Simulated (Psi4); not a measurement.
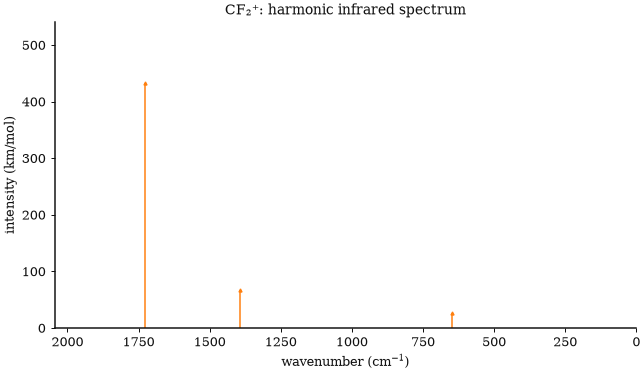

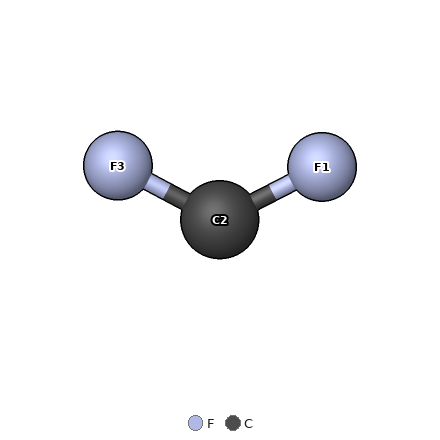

Infrared spectrum of CF₂⁺, SMILES F[C+]F, doublet. Unscaled harmonic wavenumbers and double-harmonic intensities, PBE0/def2-TZVP (dispersion D4) in Psi4, at a geometry relaxed at this level, isolated molecule.

> List the modes.

| cm⁻¹ | km/mol |
| --- | --- |
| 649.4 | 26.4 |
| 1395.1 | 66.3 |
| 1726.6 | 432.8 |

The Psi4 run behind this (3 atoms in its input) took 35 s on one thread of AMD EPYC 9R45 (Zen 5). The host was shared with other jobs.
